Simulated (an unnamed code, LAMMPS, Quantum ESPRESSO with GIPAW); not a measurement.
# P8Li12O26: which units give the 31P lines?

The model is a phosphate glass of 46 atoms, P8Li12O26, relaxed by DFT. Its 31P parameters were calculated by GIPAW (PBE, shifts against 85 % H3PO4).

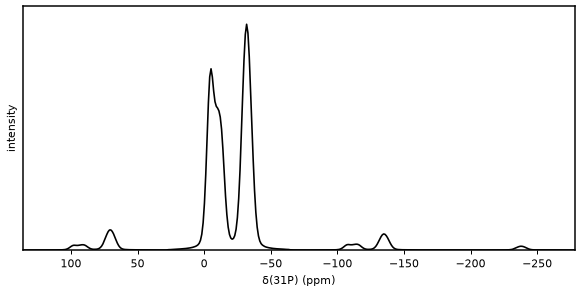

Simulated spectrum: 31P MAS at 25 kHz, 14.1 T (243.2 MHz), lines broadened by 6 ppm; rigid lattice, with dipolar and J couplings left out. Well-separated maxima, weaker and overlapping ones left out (ppm: height): 70: 0.09, -5: 0.80, -32: 1.00, -135: 0.07. Spinning sidebands lie 103 ppm apart.

| line | δ_iso (ppm) | span on the shift scale (ppm) |
| --- | --- | --- |
| 1 | -4.0 | 108.8 |
| 2 | -5.2 | 105.0 |
| 3 | -9.7 | 125.8 |
| 4 | -13.2 | 144.3 |
| 5 | -29.2 | 176.7 |
| 6 | -31.8 | 170.8 |
| 7 | -32.2 | 191.1 |
| 8 | -35.1 | 200.9 |

Q: Sort the P atoms by their surroundings.

In the model: Q1: lines 1, 2, 3, 4; Q2: lines 5, 6, 7, 8. The classes stand apart in shift.

| atom | surroundings | further | mean bond (Å) | bridge angle (°) | δ_iso (ppm) |
| --- | --- | --- | --- | --- | --- |
| P6 | Q1 | next 1 P | 1.562 | 140 | -4.0 |
| P2 | Q1 | next 1 P | 1.561 | 147 | -5.2 |
| P7 | Q1 | next 1 P | 1.559 | 150 | -9.7 |
| P5 | Q1 | next 1 P | 1.558 | 143 | -13.2 |
| P3 | Q2 | next 2 P | 1.556 | 152 | -29.2 |
| P4 | Q2 | next 2 P | 1.556 | 151 | -31.8 |
| P1 | Q2 | next 2 P | 1.555 | 154 | -32.2 |
| P8 | Q2 | next 2 P | 1.554 | 153 | -35.1 |

The mean 31P shift falls with the number of bridging anions, by 24 ppm per bridge from Q1 to Q2, the order on which Qn assignments rest. The shares of structural units belong to this one small cell, cooled at 50 K/ps, and are not those of a real glass. The response used a single k-point, (¼, ¼, ¼). In tests on three oxide cells of about 25 atoms that left errors of 1 to 3.5 ppm on Si and Al, under 1 ppm on B, Li and H and 5 to 12 ppm on O (r.m.s., against a shifted 2×2×2 mesh); other nuclei were not tested. Spans missed by up to 10 ppm on Si and Al and by tens of ppm on O, so none are given for anions. The reference line of 31P has a scatter of 0.93 ppm.

Measured cost of this study's runs, whether or not they are used above (PBE, Li6P4O13, 46 atoms, k-mesh 1×1×1, cutoff 50 Ry), all on 4 MPI ranks of Arm Neoverse V1, shared host:

| program | run | wall time |
| --- | --- | --- |
| Quantum ESPRESSO's pw.x | SCF | 4.5 min |
| Quantum ESPRESSO's gipaw.x | NMR shieldings | 31 min |

Each time is that of one step. Some steps read the files of earlier runs, which need not all be listed here.

[Hosts, paths, dates, database ids (printed as entryN), source tags and the programs' standing remarks are cut or masked in the printed files.]

[Where a shifted k mesh is named, it is that of the shielding runs; field gradients and relaxations by the unnamed code can have run on the unshifted mesh.]

[This study's Quantum ESPRESSO runs used a patched development version (8.0dev).]
